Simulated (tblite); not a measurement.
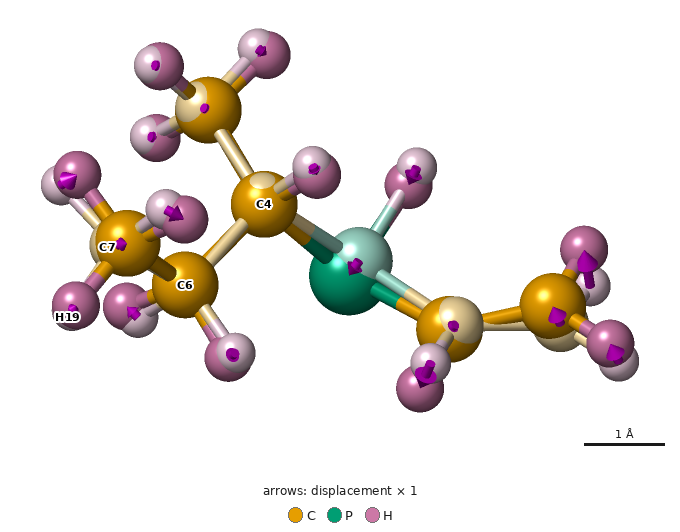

This is a relaxation of C$_{6}$H$_{13}$P. The starting structure is drawn faded, the final one solid; purple arrows show the displacements, at their true length. The two geometries are superimposed by the best rigid fit.

The picture is a ball-and-stick view, seen from a free direction.

All numbers below come from GFN2-xTB geometry optimisation, gas phase in tblite. 

What did the optimiser do to the structure, and how much energy did it gain?

The largest move after the best rigid fit is that of an H atom, 0.59 Å. Largest moves by element: H 0.59 Å, C 0.29 Å, P 0.24 Å. Some distances before and after: C–C 1.353 → 1.324 Å, C–P 1.833 → 1.816 Å, C–H 1.106 → 1.089 Å, C–H 1.091 → 1.079 Å. Bond angles that change, for instance: P–C–H 122.1° → 114.7°, C–C–P 119.4° → 124.7°, C–P–H 99.5° → 95.1°. Groups turn about C–P by about 25°. After 92 geometry steps the energy has fallen by 0.142 eV.

The GFN2-xTB geometry optimisation behind this (20 atoms in its input) needed 0.6 s of wall time on one thread of Arm Neoverse V1, with a peak memory of 0.18 GiB. The host was shared, so the time is rough.
